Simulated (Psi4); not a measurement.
**SiH2F2 (SMILES F[SiH2]F): HF/6-31G(d) (spherical functions, sweep point 4)**

What is the vertical electron affinity of SiH2F2 at HF/6-31G* (spherical functions, sweep point 4)? 

Program for the calculation: Psi4 1.11.

## 1. The molecule

SiH2F2 has 5 atoms, charge 0, and is taken as a singlet. As SMILES, `F[SiH2]F`. The shape is that of a PBE0-D4/def2-TZVP optimisation.

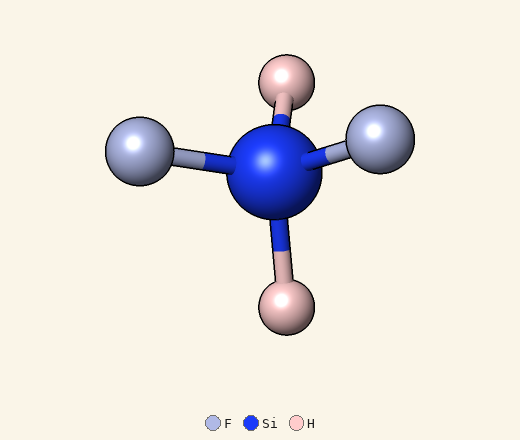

Viewed from a chosen angle; fluorine light blue, silicon blue, hydrogen pink.

## 2. The energy at HF/6-31G(d) (spherical functions, sweep point 4)

Input file input.in:

```
memory 1600 mb

molecule {
  F     -1.079010     0.538200     0.980720
  Si    -0.005220    -0.000540    -0.054090
  F      1.247630    -0.520590     0.766910
  H     -0.590470    -1.138740    -0.786300
  H      0.427070     1.121680    -0.907250
  symmetry c1
}

set basis 6-31G*
set reference rhf
set puream true
set scf_type pk

e_tot, wfn = energy("hf", return_wfn=True)
```

Launch:

```sh
psi4 -i input.in -o input.out -n 1
```

input.out:

```text
Psi4 1.11 release

   => Loading Basis Set <=

    Name: 6-31G*
    Role: ORBITAL
    Keyword: BASIS

         ---------------------------------------------------------
                                   SCF
                              RHF Reference
                        1 Threads,   1525 MiB Core
         ---------------------------------------------------------

  ==> Geometry <==

    Molecular point group: c1
    Full point group: C1

    Geometry (in Angstrom), charge = 0, multiplicity = 1:

       Center              X                  Y                   Z               Mass
    ------------   -----------------  -----------------  -----------------  -----------------
         F           -1.121557710394     0.533754293460     0.539737834991    18.998403162730
         SI          -0.047767710394    -0.004985706540    -0.495072165009    27.976926534650
         F            1.205082289606    -0.525035706540     0.325927834991    18.998403162730
         H           -0.633017710394    -1.143185706540    -1.227282165009     1.007825032230
         H            0.384522289606     1.117234293460    -1.348232165009     1.007825032230

  Running in c1 symmetry.

  Rotational constants: A =      0.81893  B =      0.25694  C =      0.21076 [cm^-1]
  Rotational constants: A =  24550.89169  B =   7702.93289  C =   6318.35206 [MHz]
  Nuclear repulsion =  118.741930693433218

  Charge       = 0
  Multiplicity = 1
  Electrons    = 34
  Nalpha       = 17
  Nbeta        = 17

  ==> Algorithm <==

  SCF Algorithm Type is PK.
  DIIS enabled.
  MOM disabled.
  Fractional occupation disabled.
  Guess Type is SAD.
  Energy threshold   = 1.00e-06
  Density threshold  = 1.00e-06
  Integral threshold = 1.00e-12

  ==> Primary Basis <==

  Basis Set: 6-31G*
    Blend: 6-31G*
    Number of shells: 24
    Number of basis functions: 50
    Number of Cartesian functions: 53
    Spherical Harmonics?: true
    Max angular momentum: 2

  ==> Integral Setup <==

  Using in-core PK algorithm.
   Calculation information:
      Number of atoms:                   5
      Number of AO shells:              24
      Number of primitives:             65
      Number of atomic orbitals:        53
      Number of basis functions:        50

      Integral cutoff                 1.00e-12
      Number of threads:                 1

  Performing in-core PK
  Using 1626900 doubles for integral storage.
  We computed 43039 shell quartets total.
  Whereas there are 45150 unique shell quartets.

  ==> DiskJK: Disk-Based J/K Matrices <==

    J tasked:                  Yes
    K tasked:                  Yes
    wK tasked:                  No
    Memory [MiB]:             1144
    Schwarz Cutoff:          1E-12

  Minimum eigenvalue in the overlap matrix is 3.4871342350E-02.
  Reciprocal condition number of the overlap matrix is 9.9521824551E-03.
    Using symmetric orthogonalization.

  ==> Pre-Iterations <==

  SCF Guess: Superposition of Atomic Densities via on-the-fly atomic UHF (no occupation information).

   -------------------------
    Irrep   Nso     Nmo
   -------------------------
     A         50      50
   -------------------------
    Total      50      50
   -------------------------

  ==> Iterations <==

                        Total Energy        Delta E     RMS |[F,P]|

   @RHF iter SAD:  -488.20621308206250   -4.88206e+02   0.00000e+00
   @RHF iter   1:  -489.01975336586531   -8.13540e-01   7.72620e-03 DIIS/ADIIS
   @RHF iter   2:  -489.06045655510047   -4.07032e-02   4.73547e-03 DIIS/ADIIS
   @RHF iter   3:  -489.07732963107753   -1.68731e-02   3.76793e-04 DIIS/ADIIS
   @RHF iter   4:  -489.07760184533885   -2.72214e-04   4.45584e-05 DIIS
   @RHF iter   5:  -489.07760653747209   -4.69213e-06   1.03242e-05 DIIS
   @RHF iter   6:  -489.07760681423008   -2.76758e-07   2.37171e-06 DIIS
   @RHF iter   7:  -489.07760683078470   -1.65546e-08   3.72122e-07 DIIS
  Energy and wave function converged.

  ==> Post-Iterations <==

    Orbital Energies [Eh]
    ---------------------

    Doubly Occupied:

       1A    -68.856423     2A    -26.298304     3A    -26.298296
       4A     -6.206569     5A     -4.314574     6A     -4.313341
       7A     -4.311871     8A     -1.607076     9A     -1.588473
      10A     -0.800655    11A     -0.715045    12A     -0.697375
      13A     -0.694365    14A     -0.659693    15A     -0.643047
      16A     -0.592246    17A     -0.497946

    Virtual:

      18A      0.150798    19A      0.166614    20A      0.243540
      21A      0.257050    22A      0.297914    23A      0.377120
      24A      0.505489    25A      0.506294    26A      0.804791
      27A      0.820590    28A      0.821159    29A      0.947757
      30A      1.211035    31A      1.340269    32A      1.391479
      33A      1.549168    34A      1.565642    35A      1.577777
      36A      1.646467    37A      1.666409    38A      1.681409
      39A      1.982270    40A      2.104170    41A      2.121293
      42A      2.126969    43A      2.131146    44A      2.133956
      45A      2.140342    46A      2.306276    47A      2.333600
      48A      2.523189    49A      3.200312    50A      3.271798

    Final Occupation by Irrep:
              A
    DOCC [    17 ]
    NA   [    17 ]
    NB   [    17 ]

  @RHF Final Energy:  -489.07760683078470

   => Energetics <=

    Nuclear Repulsion Energy =            118.7419306934332184
    One-Electron Energy =                -917.4484500945394529
    Two-Electron Energy =                 309.6289125703215177
    Total Energy =                       -489.0776068307847027

Computation Completed

Properties will be evaluated at   0.000000,   0.000000,   0.000000 [a0]

Properties computed using the SCF density matrix

 Multipole Moments:

 ------------------------------------------------------------------------------------
     Multipole            Electronic (a.u.)      Nuclear  (a.u.)        Total (a.u.)
 ------------------------------------------------------------------------------------

 L = 1.  Multiply by 2.5417464519 to convert [e a0] to [Debye]
 Dipole X            :          0.2477212           -0.3127915           -0.0650703
 Dipole Y            :          0.0258838           -0.0326621           -0.0067783
 Dipole Z            :          2.5675881           -3.2418887           -0.6743006
 Magnitude           :                                                    0.6774669

 ------------------------------------------------------------------------------------

	total time  =          1 seconds =       0.02 minutes

    Psi4 run time: 0:00:00.39
```

It took 0.92 s on 1 thread of AMD EPYC 9R45 (Zen 5), shared host; peak memory 0.2 GiB.

## 3. The doublet anion at the same level

Input file calc.inp:

```
memory 1600 mb

molecule system {
  -1 2
  F     -1.079010     0.538200     0.980720
  Si    -0.005220    -0.000540    -0.054090
  F      1.247630    -0.520590     0.766910
  H     -0.590470    -1.138740    -0.786300
  H      0.427070     1.121680    -0.907250
  symmetry c1
}

set globals {
  basis 6-31G*
  reference uhf
  puream true
  scf_type pk
  maxiter 100
}

e, wfn = energy("hf", return_wfn=True)
```

Launch:

```sh
psi4 -i calc.inp -o calc.out -n 1
```

calc.out:

```text
Psi4 1.11 release

   => Loading Basis Set <=

    Name: 6-31G*
    Role: ORBITAL
    Keyword: BASIS

         ---------------------------------------------------------
                                   SCF
                              UHF Reference
                        1 Threads,   1525 MiB Core
         ---------------------------------------------------------

  ==> Geometry <==

    Molecular point group: c1
    Full point group: C1

    Geometry (in Angstrom), charge = -1, multiplicity = 2:

       Center              X                  Y                   Z               Mass
    ------------   -----------------  -----------------  -----------------  -----------------
         F           -1.121557710394     0.533754293460     0.539737834991    18.998403162730
         SI          -0.047767710394    -0.004985706540    -0.495072165009    27.976926534650
         F            1.205082289606    -0.525035706540     0.325927834991    18.998403162730
         H           -0.633017710394    -1.143185706540    -1.227282165009     1.007825032230
         H            0.384522289606     1.117234293460    -1.348232165009     1.007825032230

  Running in c1 symmetry.

  Rotational constants: A =      0.81893  B =      0.25694  C =      0.21076 [cm^-1]
  Rotational constants: A =  24550.89169  B =   7702.93289  C =   6318.35206 [MHz]
  Nuclear repulsion =  118.741930693433218

  Charge       = -1
  Multiplicity = 2
  Electrons    = 35
  Nalpha       = 18
  Nbeta        = 17

  ==> Algorithm <==

  SCF Algorithm Type is PK.
  DIIS enabled.
  MOM disabled.
  Fractional occupation disabled.
  Guess Type is SAD.
  Energy threshold   = 1.00e-06
  Density threshold  = 1.00e-06
  Integral threshold = 1.00e-12

  ==> Primary Basis <==

  Basis Set: 6-31G*
    Blend: 6-31G*
    Number of shells: 24
    Number of basis functions: 50
    Number of Cartesian functions: 53
    Spherical Harmonics?: true
    Max angular momentum: 2

  ==> Integral Setup <==

  Using in-core PK algorithm.
   Calculation information:
      Number of atoms:                   5
      Number of AO shells:              24
      Number of primitives:             65
      Number of atomic orbitals:        53
      Number of basis functions:        50

      Integral cutoff                 1.00e-12
      Number of threads:                 1

  Performing in-core PK
  Using 1626900 doubles for integral storage.
  We computed 43039 shell quartets total.
  Whereas there are 45150 unique shell quartets.

  ==> DiskJK: Disk-Based J/K Matrices <==

    J tasked:                  Yes
    K tasked:                  Yes
    wK tasked:                  No
    Memory [MiB]:             1144
    Schwarz Cutoff:          1E-12

  Minimum eigenvalue in the overlap matrix is 3.4871342350E-02.
  Reciprocal condition number of the overlap matrix is 9.9521824551E-03.
    Using symmetric orthogonalization.

  ==> Pre-Iterations <==

  SCF Guess: Superposition of Atomic Densities via on-the-fly atomic UHF (no occupation information).

   -------------------------
    Irrep   Nso     Nmo
   -------------------------
     A         50      50
   -------------------------
    Total      50      50
   -------------------------

  ==> Iterations <==

                        Total Energy        Delta E     RMS |[F,P]|

   @UHF iter SAD:  -488.20621308206250   -4.88206e+02   0.00000e+00
   @UHF iter   1:  -488.86444557909391   -6.58232e-01   8.42578e-03 DIIS/ADIIS
   @UHF iter   2:  -488.91706416321631   -5.26186e-02   5.04323e-03 DIIS/ADIIS
   @UHF iter   3:  -488.93588868905704   -1.88245e-02   5.04119e-04 DIIS/ADIIS
   @UHF iter   4:  -488.93662285804214   -7.34169e-04   1.38478e-04 DIIS/ADIIS
   @UHF iter   5:  -488.93670699260645   -8.41346e-05   5.17957e-05 DIIS
   @UHF iter   6:  -488.93671978024497   -1.27876e-05   1.06478e-05 DIIS
   @UHF iter   7:  -488.93672029337387   -5.13129e-07   2.53652e-06 DIIS
   @UHF iter   8:  -488.93672032117564   -2.78018e-08   9.68063e-07 DIIS
  Energy and wave function converged.

  ==> Post-Iterations <==

   @Spin Contamination Metric:   6.279328894E-03
   @S^2 Expected:                7.500000000E-01
   @S^2 Observed:                7.562793289E-01
   @S   Expected:                5.000000000E-01
   @S   Observed:                5.000000000E-01

    Orbital Energies [Eh]
    ---------------------

    Alpha Occupied:

       1A    -68.596637     2A    -26.055545     3A    -26.055538
       4A     -5.944869     5A     -4.054594     6A     -4.052149
       7A     -4.051036     8A     -1.373907     9A     -1.355790
      10A     -0.564955    11A     -0.484480    12A     -0.466257
      13A     -0.457769    14A     -0.423381    15A     -0.411913
      16A     -0.358851    17A     -0.250323    18A      0.130037

    Alpha Virtual:

      19A      0.368198    20A      0.436203    21A      0.444703
      22A      0.524131    23A      0.608320    24A      0.716623
      25A      0.736071    26A      1.050799    27A      1.056983
      28A      1.067510    29A      1.186579    30A      1.450056
      31A      1.580261    32A      1.637900    33A      1.771808
      34A      1.788879    35A      1.794830    36A      1.864226
      37A      1.889136    38A      1.904800    39A      2.210170
      40A      2.336732    41A      2.353963    42A      2.357587
      43A      2.362325    44A      2.368598    45A      2.376508
      46A      2.542564    47A      2.567649    48A      2.761772
      49A      3.439073    50A      3.511333

    Beta Occupied:

       1A    -68.595013     2A    -26.051603     3A    -26.051594
       4A     -5.942555     5A     -4.050578     6A     -4.049663
       7A     -4.047957     8A     -1.362838     9A     -1.344258
      10A     -0.555085    11A     -0.474639    12A     -0.453061
      13A     -0.450957    14A     -0.419035    15A     -0.400311
      16A     -0.341229    17A     -0.254675

    Beta Virtual:

      18A      0.380896    19A      0.399503    20A      0.444691
      21A      0.492001    22A      0.542123    23A      0.613167
      24A      0.741931    25A      0.777650    26A      1.057675
      27A      1.077157    28A      1.081848    29A      1.197251
      30A      1.464675    31A      1.581014    32A      1.637774
      33A      1.779598    34A      1.797241    35A      1.806233
      36A      1.872427    37A      1.894542    38A      1.909694
      39A      2.220224    40A      2.337866    41A      2.355206
      42A      2.362508    43A      2.363592    44A      2.369648
      45A      2.381609    46A      2.546395    47A      2.568340
      48A      2.767473    49A      3.444564    50A      3.517243

    Final Occupation by Irrep:
              A
    DOCC [    17 ]
    SOCC [     1 ]
    NA   [    18 ]
    NB   [    17 ]

  @UHF Final Energy:  -488.93672032117564

   => Energetics <=

    Nuclear Repulsion Energy =            118.7419306934332184
    One-Electron Energy =                -925.6842605931335584
    Two-Electron Energy =                 318.0056095785246839
    Total Energy =                       -488.9367203211756419

  UHF NO Occupations:
  HONO-2 :   16  A 1.9997164
  HONO-1 :   17  A 1.9973308
  HONO-0 :   18  A 1.0000000
  LUNO+0 :   19  A 0.0026692
  LUNO+1 :   20  A 0.0002836
  LUNO+2 :   21  A 0.0000742
  LUNO+3 :   22  A 0.0000739

Computation Completed

Properties will be evaluated at   0.000000,   0.000000,   0.000000 [a0]

Properties computed using the SCF density matrix

 Multipole Moments:

 ------------------------------------------------------------------------------------
     Multipole            Electronic (a.u.)      Nuclear  (a.u.)        Total (a.u.)
 ------------------------------------------------------------------------------------

 L = 1.  Multiply by 2.5417464519 to convert [e a0] to [Debye]
 Dipole X            :          0.3831219           -0.3127915            0.0703304
 Dipole Y            :          0.0400082           -0.0326621            0.0073462
 Dipole Z            :          3.9707221           -3.2418887            0.7288334
 Magnitude           :                                                    0.7322557

 ------------------------------------------------------------------------------------

	total time  =          1 seconds =       0.02 minutes

    Psi4 run time: 0:00:00.40
```

Wall time 0.92 s (1 thread of AMD EPYC 9R45 (Zen 5), shared host); peak memory 0.2 GiB.

## 4. What came out

Level: HF/6-31G* (spherical functions, sweep point 4).

| quantity | value |
| --- | --- |
| singlet SiH2F2: total energy | -489.07761 Eh |
| singlet SiH2F2: dipole moment | 1.72 D |
| singlet SiH2F2: HOMO energy | -13.55 eV |
| singlet SiH2F2: LUMO energy | 4.10 eV |
| singlet SiH2F2: HOMO–LUMO gap | 17.65 eV |
| doublet anion: total energy | -488.93672 Eh |
| doublet anion: HOMO energy (highest over α and β) | 3.54 eV |
| doublet anion: LUMO energy (lowest over α and β) | 10.02 eV |
| doublet anion: ⟨S²⟩ | 0.756 |
| vertical electron affinity (to the doublet anion) | -3.834 eV |

What this shows: The anion lies 3.83 eV (370 kJ/mol) above the neutral: the electron isn't bound at this level, and such a value depends on the basis. Without diffuse functions anions come out too high. Hartree–Fock misses the correlation that binds many anions. The HOMO (doublet anion) lies at positive energy, 3.54 eV: the electron is unbound at this level or held by a compact basis; values depend on the basis.
